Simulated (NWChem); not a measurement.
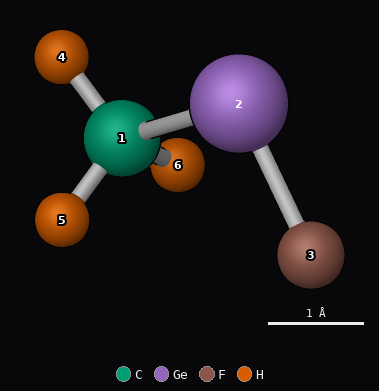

**Figure 1.** The structure (ball-and-stick view, seen at a tilt; atoms are numbered from 1 in the order of the input). Sticks mark near contacts.

# CH₃FGe: single-point calculation

System: CH₃FGe, SMILES [CH3][Ge][F].
Method: HF/cc-pVDZ, RHF (NWChem 7.2.2).

The geometry comes from this level: PBE0-D4/def2-TZVP.

## Input
```
start ch3fge
memory 2000 mb
geometry noautosym nocenter noautoz
   C     -0.297300     0.450300    -0.197800
   Ge     1.362700    -0.249000     0.627600
   F      0.852000    -1.939400     0.592000
   H     -0.282700     1.534200    -0.326300
   H     -1.150400     0.170400     0.429400
   H     -0.442100    -0.030400    -1.171000
end
basis "ao basis" spherical
   * library cc-pVDZ
end
scf
   nopen 0
   rhf
   thresh 1e-08
   maxiter 80
   noprint "final vectors analysis"
end
task scf energy
```

Machine: 56 threads of Arm Neoverse N1, 90 GiB of memory available, host not shared.

Launched with:
```bash
nwchem ch3fge.nw > ch3fge.out
```

## Output
```
Northwest Computational Chemistry Package (NWChem) 7.2.2
             --------------------------------------------------------

           Job information
           ---------------

    nwchem branch   = 7.2.2
    use scalapack   = T
    input           = ch3fge.nw
    prefix          = ch3fge.
    data base       = ./ch3fge.db
    status          = startup
    nproc           =        1

           Memory information
           ------------------

    heap     =   65535998 doubles =    500.0 Mbytes
    stack    =   65535995 doubles =    500.0 Mbytes
    global   =  131072000 doubles =   1000.0 Mbytes (distinct from heap & stack)
    total    =  262143993 doubles =   2000.0 Mbytes
    verify   = yes
    hardfail = no

           Directory information
           ---------------------

  0 permanent = .
  0 scratch   = .

                                NWChem Input Module
                                -------------------

 Scaling coordinates for geometry "geometry" by  1.889725989
 (inverse scale =  0.529177249)

                             Geometry "geometry" -> ""
                             -------------------------

 Output coordinates in angstroms (scale by  1.889725989 to convert to a.u.)

  No.       Tag          Charge          X              Y              Z
 ---- ---------------- ---------- -------------- -------------- --------------
    1 C                    6.0000    -0.29730000     0.45030000    -0.19780000
    2 Ge                  32.0000     1.36270000    -0.24900000     0.62760000
    3 F                    9.0000     0.85200000    -1.93940000     0.59200000
    4 H                    1.0000    -0.28270000     1.53420000    -0.32630000
    5 H                    1.0000    -1.15040000     0.17040000     0.42940000
    6 H                    1.0000    -0.44210000    -0.03040000    -1.17100000

      Atomic Mass
      -----------

      C                 12.000000
      Ge                73.921900
      F                 18.998400
      H                  1.007825

 Effective nuclear repulsion energy (a.u.)     181.7766162963

            Nuclear Dipole moment (a.u.)
            ----------------------------
        X                 Y               Z
 ---------------- ---------------- ----------------
    89.9800588366   -39.7723069912    43.7594398546

            XYZ format geometry
            -------------------
     6
 geometry
 C                    -0.29730000     0.45030000    -0.19780000
 Ge                    1.36270000    -0.24900000     0.62760000
 F                     0.85200000    -1.93940000     0.59200000
 H                    -0.28270000     1.53420000    -0.32630000
 H                    -1.15040000     0.17040000     0.42940000
 H                    -0.44210000    -0.03040000    -1.17100000

 ==============================================================================
                                internuclear distances
 ------------------------------------------------------------------------------
       center one      |      center two      | atomic units |  angstroms
 ------------------------------------------------------------------------------
    2 Ge               |   1 C                |     3.74428  |     1.98139
    3 F                |   2 Ge               |     3.33767  |     1.76622
    4 H                |   1 C                |     2.06280  |     1.09159
    5 H                |   1 C                |     2.06966  |     1.09522
    6 H                |   1 C                |     2.06936  |     1.09506
 ------------------------------------------------------------------------------
                         number of included internuclear distances:          5
 ==============================================================================

 ==============================================================================
                                 internuclear angles
 ------------------------------------------------------------------------------
        center 1       |       center 2       |       center 3       |  degrees
 ------------------------------------------------------------------------------
    2 Ge               |   1 C                |   4 H                |   112.85
    2 Ge               |   1 C                |   5 H                |   108.89
    2 Ge               |   1 C                |   6 H                |   109.03
    4 H                |   1 C                |   5 H                |   109.37
    4 H                |   1 C                |   6 H                |   109.45
    5 H                |   1 C                |   6 H                |   107.08
    1 C                |   2 Ge               |   3 F                |    95.00
 ------------------------------------------------------------------------------
                            number of included internuclear angles:          7
 ==============================================================================

 Summary of "ao basis" -> "" (spherical)
 ------------------------------------------------------------------------------
       Tag                 Description            Shells   Functions and Types
 ---------------- ------------------------------  ------  ---------------------
 *                          cc-pVDZ                   on all atoms

                      Basis "ao basis" -> "ao basis" (spherical)
                      -----
  [basis functions not shown]

 Summary of "ao basis" -> "ao basis" (spherical)
 ------------------------------------------------------------------------------
       Tag                 Description            Shells   Functions and Types
 ---------------- ------------------------------  ------  ---------------------
 C                          cc-pVDZ                  6       14   3s2p1d
 Ge                         cc-pVDZ                 11       27   5s4p2d
 F                          cc-pVDZ                  6       14   3s2p1d
 H                          cc-pVDZ                  3        5   2s1p

                                 NWChem SCF Module
                                 -----------------

  ao basis        = "ao basis"
  functions       =    70
  atoms           =     6
  closed shells   =    25
  open shells     =     0
  charge          =   0.00
  wavefunction    = RHF
  input vectors   = atomic
  output vectors  = ./ch3fge.movecs
  use symmetry    = F
  symmetry adapt  = F

 Summary of "ao basis" -> "ao basis" (spherical)
 ------------------------------------------------------------------------------
       Tag                 Description            Shells   Functions and Types
 ---------------- ------------------------------  ------  ---------------------
 C                          cc-pVDZ                  6       14   3s2p1d
 Ge                         cc-pVDZ                 11       27   5s4p2d
 F                          cc-pVDZ                  6       14   3s2p1d
 H                          cc-pVDZ                  3        5   2s1p

 Forming initial guess at       0.1s

      Superposition of Atomic Density Guess
      -------------------------------------

 Sum of atomic energies:       -2213.82507827

      Non-variational initial energy
      ------------------------------

 Total energy =   -2214.485818
 1-e energy   =   -3447.361640
 2-e energy   =    1051.099206
 HOMO         =      -0.241011
 LUMO         =      -0.044918

 Starting SCF solution at       5.3s

 ----------------------------------------------
         Quadratically convergent ROHF

 Convergence threshold     :          1.000E-08
 Maximum no. of iterations :           80
 Final Fock-matrix accuracy:          1.000E-10
 ----------------------------------------------

 Integral file          = ./ch3fge.aoints.0
 Record size in doubles =  65536        No. of integs per rec  =  43688
 Max. records in memory =     99        Max. records in file   = 751529
 No. of bits per label  =      8        No. of bits per value  =     64

 #quartets = 1.384D+05 #integrals = 3.106D+06 #direct =  0.0% #cached =100.0%

              iter       energy          gnorm     gmax       time
             ----- ------------------- --------- --------- --------
                 1    -2214.3482434032  9.89D-01  3.20D-01     11.2
                 2    -2214.4025448404  2.67D-01  7.57D-02     11.3
                 3    -2214.4096805135  2.04D-02  4.98D-03     11.4
                 4    -2214.4097516362  1.77D-04  5.19D-05     11.6
                 5    -2214.4097516418  1.49D-08  7.27D-09     12.0
                 6    -2214.4097516418  9.48D-10  3.13D-10     12.2

       Final RHF  results
       ------------------

         Total SCF energy =  -2214.409751641816
      One-electron energy =  -3449.427182404030
      Two-electron energy =   1053.240814465874
 Nuclear repulsion energy =    181.776616296341

        Time for solution =      6.9s

             Final eigenvalues
             -----------------

              1
    1 -405.3182
    2  -52.2181
    3  -46.3070
    4  -46.3058
    5  -46.3048
    6  -26.2396
    7  -11.2212
    8   -7.2359
    9   -5.2118
   10   -5.2075
   11   -5.2023
   12   -1.6871
   13   -1.6785
   14   -1.6729
   15   -1.6718
   16   -1.6663
   17   -1.5096
   18   -0.9470
   19   -0.6920
   20   -0.6079
   21   -0.5958
   22   -0.5607
   23   -0.5542
   24   -0.5154
   25   -0.3414
   26    0.0300
   27    0.1387
   28    0.1832
   29    0.2446
   30    0.2539
   31    0.2628
   32    0.4099
   33    0.4649
   34    0.4846
   35    0.5264

 center of mass
 --------------
 x =   1.95132746 y =  -0.84313686 z =   0.94869157

 moments of inertia (a.u.)
 ------------------
         250.343292595583          32.037737992300         -63.094293977036
          32.037737992300         176.234142250006          38.032111857104
         -63.094293977036          38.032111857104         350.054782337055

  Mulliken analysis of the total density
  --------------------------------------

    Atom       Charge   Shell Charges
 -----------   ------   -------------------------------------------------------
    1 C    6     6.37   2.00  0.63  0.52  2.02  1.15  0.03
    2 Ge  32    31.27   2.00  2.00  2.01  0.99  0.76  6.00  6.00  0.90  0.45  9.96  0.20
    3 F    9     9.54   2.00  0.88  1.06  3.31  2.28  0.00
    4 H    1     0.95   0.74  0.18  0.03
    5 H    1     0.94   0.73  0.17  0.03
    6 H    1     0.94   0.73  0.17  0.03

       Multipole analysis of the density wrt the origin
       ------------------------------------------------

     L   x y z        total         open         nuclear
     -   - - -        -----         ----         -------
     0   0 0 0     -0.000000      0.000000     50.000000

     1   1 0 0     -0.048320      0.000000     89.980059
     1   0 1 0      0.919062      0.000000    -39.772307
     1   0 0 1     -0.126872      0.000000     43.759440

     2   2 0 0    -22.728198      0.000000    243.134817
     2   1 1 0      1.036026      0.000000    -96.950341
     2   1 0 1     -1.703392      0.000000    115.615459
     2   0 2 0    -26.221175      0.000000    140.827898
     2   0 1 1      1.249058      0.000000    -58.065853
     2   0 0 2    -20.108331      0.000000     63.047992

 Parallel integral file used      72 records with       0 large values

 Task  times  cpu:       12.1s     wall:       12.2s
 Total times  cpu:       12.2s     wall:       12.2s
```

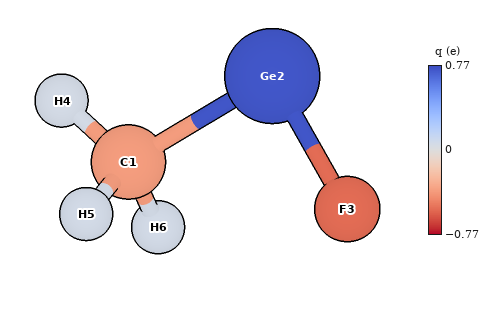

**Figure 2.** Mulliken charges, as the colour of each atom (ball-and-stick view, seen at a tilt; atoms are numbered from 1 in the order of the input; Mulliken charges depend strongly on the basis). By element: C −0.37, Ge +0.73, F −0.54 and H +0.05 to +0.06 e.

## Key numbers

```csv
quantity,value
outcome,converged
total energy,−2214.409752 hartree
basis functions,70
dipole moment,2.36 D
wall time,12 s (CPU time 12 s)
peak memory,0.12 GiB
```
